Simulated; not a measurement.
# Relaxing amorphous silicon with density-functional theory

Amorphous silicon at 2.29 g/cm³. 72 atoms were held at 3500 K as a melt, then quenched to 300 K at 20 K/ps, with Tersoff's potential (1989), then annealed at 800 K for 20 ps. After that cell and atoms were relaxed with PBE. The plots compare the cell that the potential left with the relaxed one, as smoothed shares.

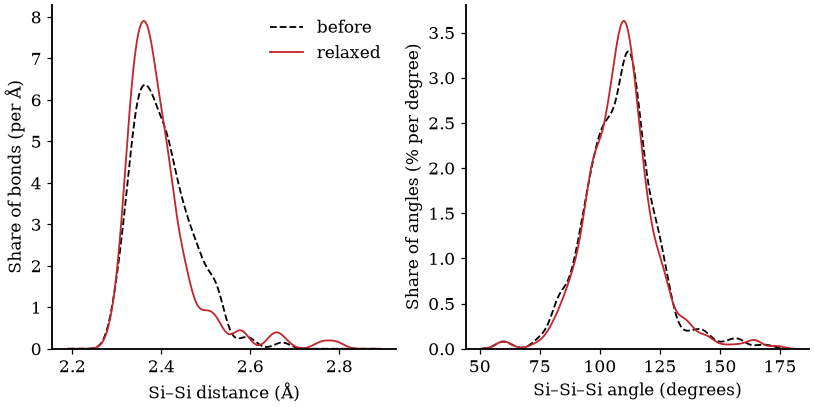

The mean Si–Si bond goes from 2.404 to 2.397 Å, and its spread from 0.067 to 0.081 Å. The Si–Si–Si angles average 108.6° before and 108.7° after, with standard deviations of 14.8° and 14.4°. The relaxation frees 56 meV per atom. Six of the 72 Si atoms end with another number of Si neighbours.

Values given without a source come from calculations.

Wall times of the underlying runs (PBE, Si, 72 atoms, k-mesh 1×1×1, cutoff 420 eV), all on 4 threads of Intel Xeon Platinum 8488C (Sapphire Rapids), shared host:

| run | wall time |
| --- | --- |
| SCF | 6 s |
| cell relaxation | 81 s |
